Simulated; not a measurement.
# Barriers and T(E) in Si/GaP/CoSi2, part 2 of 6

Aim: where the metal's Fermi level sits in the semiconductor's gap in Si/GaP/CoSi2, and what the stack passes. The semiconductor is Si diamond(111), undoped, with its far face capped by hydrogen, and the metal is CoSi2 fluorite(111), with GaP zinc blende(111) between them (whole bilayers). After relaxation the nearest pair at the metal is Si–Ga at 2.48 Å, along the normal. The common net has a side of 3.896 Å, which strains the semiconductor by +0.7 %, the layer between by +0.0 % and the metal by +2.8 %, against typed lattice constants near PBE's. The first steps treat the bulk crystals alone.

PBE DFT, plane waves, PAW files (the session's first sound run).

So far: The structure; The strained electrode, 6 atoms, electrode Si diamond(111).

**3. Layer spacing of the electrode, 9 atoms, electrode CoSi2 fluorite(111)**

System of this step: CoSi2. Symmetry: R-3m, No. 166, trigonal system. The conventional cell has a = 3.896 Å, b = 3.896 Å, c = 9.102 Å, α = 90.00°, β = 90.00°, γ = 120.00°. Nearest to Si lie 4 Co at 2.28 to 2.37 Å. Nearest to Co lie 8 Si at 2.28 to 2.37 Å. Farther neighbours are not listed.

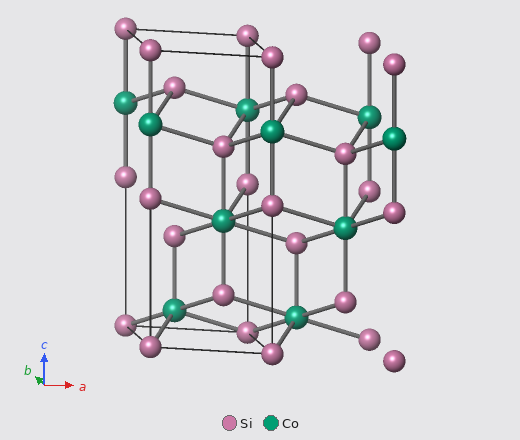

The cell of this step (silicon pink, cobalt teal). Bonds to atoms that aren't drawn are left out. 2×1×1 cells are drawn. Some periodic images of atoms are drawn too.

The electrode is held to the junction's net and relaxed along the normal; its spacing is used for the ideal lead layers.

The input, input.yaml:

```yaml
crystal:
  lattice:
    - [3.896, 0.0, 0.0]
    - [-1.948, 3.3740349731, 0.0]
    - [0.0, 0.0, 9.102198532]
  atoms:
    - { symbol: Si, position: [0.0, 0.0, 0.0] }
    - { symbol: Co, position: [0.3333333333, 0.6666666667, 0.0833333333] }
    - { symbol: Si, position: [0.6666666667, 0.3333333333, 0.1666666667] }
    - { symbol: Si, position: [0.3333333333, 0.6666666667, 0.3333333333] }
    - { symbol: Co, position: [0.6666666667, 0.3333333333, 0.4166666667] }
    - { symbol: Si, position: [0.0, 0.0, 0.5] }
    - { symbol: Si, position: [0.6666666667, 0.3333333333, 0.6666666667] }
    - { symbol: Co, position: [0.0, 0.0, 0.75] }
    - { symbol: Si, position: [0.3333333333, 0.6666666667, 0.8333333333] }
kpoints:
  mp_grid: { grid: [12, 12, 3] }
scf:
  occupations: { method: fermi_dirac, width: 0.1 }
  max_iter: 150
hamiltonian:
  xc: pbe
relax:
  f_tol: 0.01
  max_steps: 40
  cell: { fix: [a, b, angles] }
```

Launch:

```console
$ dft run input.yaml --threads 8 --pin off --max-ram 24576MiB --backend cpu --events-out ev --progress --plain --runs-dir out
```

Numbers of over 12 decimals in the logs are rounded to 6 here.

The log of the run:

```text
[...]
Crystal: 9 atoms, lattice volume = 119.651 Å³
Basis set: ecut = 420 eV, 2359 PW (Γ), exchange–correlation on 54×54×128 points (8 copies of the dense FFT grid, shifted against one another)
Bands: 47, of which v1, the nominal top of the filled ones, is band 38 counted from 1 (37 counted from 0)
Symmetry: 36 space group operations
[...]
k-points: 50 of 432
[...]
SCF iter   1: F=—  HF=-19197.361791 eV  |F-HF|=—  |Δ(HF+E_count)|=         —  Δρ=3.35e-3  dr2=1.39e-2  ethr=1.77e-3  ⟨swp⟩=7.4  Hψ=9869  notcnv=0  defer=10
[...]
SCF iter   8: F=-19197.362935 eV  HF=-19197.362935 eV  |F-HF|=9.28e-8  |Δ(HF+E_count)|=   4.67e-8  Δρ=1.11e-5  dr2=9.63e-8  ethr=9.00e-11  ⟨swp⟩=4.0  Hψ=7553  notcnv=0
SCF 1 converged in 8 iterations: F = -19197.362935 eV  dr2 = 9.63e-8
[...]
relax step   1: F+E_penalty+E_count = -19197.36293509 eV  Δ(F+E_penalty+E_count) = +0.000e0 eV  max|allowed force component| = 4.585e-1 eV/Å  Δτ_max = 0.0000 Å  P = -5.328 GPa  Ω = 119.651 Å³  fix = [a, b, alpha, beta, gamma]  reactions: a -10.026, b -10.026 GPa  (8 SCF iters, dr2 threshold 1.00e-7 eV, accepted)
Crystal: 9 atoms, lattice volume = 119.784 Å³
[...]
SCF iter   6: F=-19197.397410 eV  HF=-19197.397410 eV  |F-HF|=4.16e-9  |Δ(HF+E_count)|=   5.28e-9  Δρ=2.83e-6  dr2=1.27e-8  ethr=1.54e-10  ⟨swp⟩=1.4  Hψ=7062  notcnv=0
SCF 2 converged in 6 iterations: F = -19197.397410 eV  dr2 = 1.27e-8
relax step   2: F+E_penalty+E_count = -19197.39741048 eV  Δ(F+E_penalty+E_count) = -3.448e-2 eV  max|allowed force component| = 2.755e-1 eV/Å  Δτ_max = 0.0145 Å  P = -5.690 GPa  Ω = 119.784 Å³  energy of the carried Pulay correction = -5.588e-5 eV  fix = [a, b, alpha, beta, gamma]  reactions: a -9.673, b -9.673 GPa  (6 SCF iters, dr2 threshold 9.00e-7 eV, accepted)
Crystal: 9 atoms, lattice volume = 119.852 Å³
[...]
SCF iter   6: F=-19197.417574 eV  HF=-19197.417574 eV  |F-HF|=1.87e-9  |Δ(HF+E_count)|=   2.22e-8  Δρ=3.03e-6  dr2=8.39e-9  ethr=1.10e-10  ⟨swp⟩=1.9  Hψ=7088  notcnv=0
SCF 3 converged in 6 iterations: F = -19197.417574 eV  dr2 = 8.39e-9
relax step   3: F+E_penalty+E_count = -19197.41757406 eV  Δ(F+E_penalty+E_count) = -2.016e-2 eV  max|allowed force component| = 2.088e-3 eV/Å  Δτ_max = 0.0239 Å  P = -5.931 GPa  Ω = 119.852 Å³  energy of the carried Pulay correction = -8.461e-5 eV  fix = [a, b, alpha, beta, gamma]  reactions: a -8.949, b -8.949 GPa  (6 SCF iters, dr2 threshold 9.00e-7 eV, accepted)
[...]
relax step   4: F+E_penalty+E_count = -19197.41756404 eV  Δ(F+E_penalty+E_count) = +1.002e-5 eV  max|allowed force component| = 3.422e-4 eV/Å  Δτ_max = 0.0002 Å  P = -5.992 GPa  Ω = 119.899 Å³  energy of the carried Pulay correction = -1.044e-4 eV  fix = [a, b, alpha, beta, gamma]  reactions: a -8.973, b -8.973 GPa  (6 SCF iters, dr2 threshold 2.73e-8 eV, accepted)
[...]
SCF iter   1: F=—  HF=-19197.417632 eV  |F-HF|=—  |Δ(HF+E_count)|=         —  Δρ=9.34e-5  dr2=2.22e-7  ethr=4.78e-6  ⟨swp⟩=2.8  Hψ=14537  notcnv=0
eigensolver tolerance schedule: the retry pair's looser diagonalisation over-reported the residual by 16150.98 of it (diagonalisation noise at an unbounded share of the residual, at the tolerance the schedule requests for it); recorded, not acted on — ethr = c·dr2/N_el stays at c = 1.0e-1
[...]
SCF iter   2: F=—  HF=-19197.417651 eV  |F-HF|=—  |Δ(HF+E_count)|=   1.97e-5  Δρ=4.77e-5  dr2=7.14e-8  ethr=2.96e-10  ⟨swp⟩=3.1  Hψ=5289  notcnv=0
[...]
SCF iter   6: F=-19197.417667 eV  HF=-19197.417667 eV  |F-HF|=3.64e-12  |Δ(HF+E_count)|=  1.09e-10  Δρ=1.29e-7  dr2=1.31e-11  ethr=1.00e-12  ⟨swp⟩=4.0  Hψ=7423  notcnv=0
SCF 5 converged in 6 iterations: F = -19197.417667 eV  dr2 = 1.31e-11
relax step   5: F+E_penalty+E_count = -19197.41766697 eV  Δ(F+E_penalty+E_count) = -1.029e-4 eV  max|allowed force component| = 3.344e-4 eV/Å  Δτ_max = 0.0000 Å  P = -5.991 GPa  Ω = 119.899 Å³  fix = [a, b, alpha, beta, gamma]  reactions: a -8.974, b -8.974 GPa  stress off target by 2.64e-2 GPa on what of the cell is left free  SCF on the basis re-selected at this cell (its energy is not comparable with the rows above)  (6 SCF iters)
[...]
SCF converged after 6 iterations
Free energy (F): -19197.417667 eV
[...]
Internal energy: -19197.311259 eV  (E = F + TS)
E sigma→0 (E₀):  -19197.364463 eV
Entropy (-TS):   -0.106408 eV (-11.823 meV/atom)
Fermi energy:    12.250023 eV
[...]
--- Forces (eV/Å), atoms counted from 1 ---
  atom   1  Si    -0.00000000     0.00000000     0.00033441
  atom   2  Co     0.00000000     0.00000000     0.00000000
  atom   3  Si     0.00000000    -0.00000000    -0.00033441
  atom   4  Si    -0.00000000     0.00000000     0.00033441
  atom   5  Co     0.00000000     0.00000000     0.00000000
  atom   6  Si     0.00000000    -0.00000000    -0.00033441
  atom   7  Si    -0.00000000     0.00000000     0.00033441
  atom   8  Co     0.00000000     0.00000000     0.00000000
  atom   9  Si     0.00000000    -0.00000000    -0.00033441
  max |Σ_I F_I| component: 4.32e-17 eV/Å
--- Stress (GPa, compression-positive) ---
       -8.973703      -0.000000       0.000000
       -0.000000      -8.973703       0.000000
        0.000000       0.000000      -0.026423
  P = ⅓ Tr σ = -5.9913 GPa (-59.913 kbar)
--- Relaxed structure (4 steps of the walk, 4 accepted, 1 SCFs on fresh bases) ---
[...]
cell:  # Å, volume = 119.8990 Å³
    - [3.896000, 0, 0]
    - [-1.948000, 3.374035, 0]
    - [0, 0, 9.121096]
  atoms:
    - { symbol: Si, position: [-7.254774888554462e-19, 0, 0.00419544] }
    - { symbol: Co, position: [0.333333, 0.666667, 0.083333] }
    - { symbol: Si, position: [0.666667, 0.333333, 0.162471] }
    - { symbol: Si, position: [0.333333, 0.666667, 0.337529] }
    - { symbol: Co, position: [0.666667, 0.333333, 0.416667] }
    - { symbol: Si, position: [7.254774888554462e-19, 0, 0.495805] }
    - { symbol: Si, position: [0.666667, 0.333333, 0.670862] }
    - { symbol: Co, position: [0, 0, 0.750000] }
    - { symbol: Si, position: [0.333333, 0.666667, 0.829138] }
```

It took 9.5 s on 8 threads of Arm Neoverse V2, shared host; peak memory 0.73 GiB.

This run has no spin polarisation, although Co can carry a moment.

Relaxation path:

```csv
step,energy less that of the first step (eV),largest force component (eV/Å),pressure (GPa),volume (Å³)
1,0.0000,0.4585,-5.33,119.65
2,-0.0345,0.2755,-5.69,119.78
3,-0.0546,0.0021,-5.93,119.85
4,-0.0546,0.0003,-5.99,119.90
5*,-0.0547,0.0003,-5.99,119.90
```

Relaxation steps marked * repeat the geometry before them on a plane-wave basis chosen anew for their cell, so energy and pressure can jump there.

The run keeps the 36 symmetry operations that it works with, so distortions that break them were not tested.

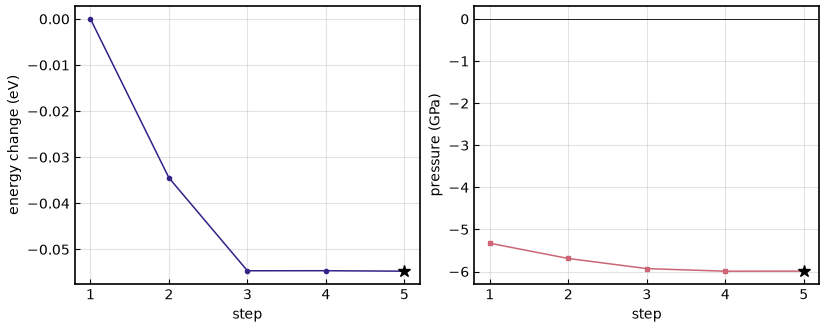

Energy and pressure along the relaxation. Stars mark steps on a basis chosen anew.

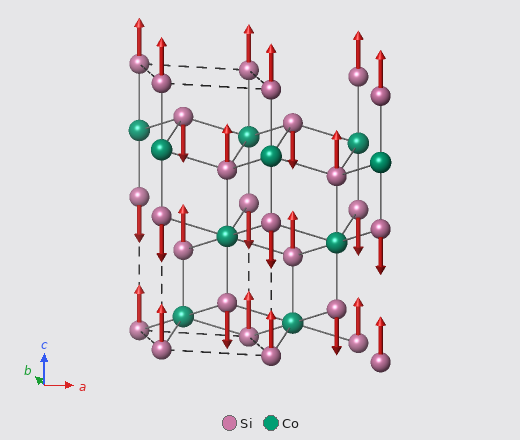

Displacements in the relaxation, exaggerated, measured against the changing cell; the longest in the cell stands for 0.04 Å. Bonds to atoms that aren't drawn are left out. 2×1×1 cells are drawn. Some periodic images of atoms are drawn too.

```csv
"conventional cell, symmetrised",before,after,change
a (Å),3.896,3.896,-0.0 %
b (Å),3.896,3.896,-0.0 %
c (Å),9.102,9.121,+0.2 %
volume (Å³/atom),13.29,13.32,+0.2 %
```

The atoms that moved most (Å, as changes of fractional coordinates times the final cell):

```csv
atom,dx,dy,dz,length
Si4,0.000,0.000,0.038,0.038
Si3,0.000,0.000,-0.038,0.038
Si7,0.000,0.000,0.038,0.038
Si1,0.000,0.000,0.038,0.038
Si6,0.000,0.000,-0.038,0.038
Si9,0.000,0.000,-0.038,0.038
```

Numbers from this step:

```
free energy  : -19197.4177 eV
Fermi energy : 12.25 eV
pressure     : -5.991 GPa
```

The relaxation ends with a largest force component of 3.3e-4 eV/Å.

[end of part 2 of 6]

[Logs are printed without paths, hosts, clocks, repeated set-up lines and the standing remarks that a program may print on its own settings, such as how far it seeks lower states.]

[Hosts, paths, dates, database ids (printed as entryN), source tags and the programs' standing remarks are cut or masked in the printed files.]
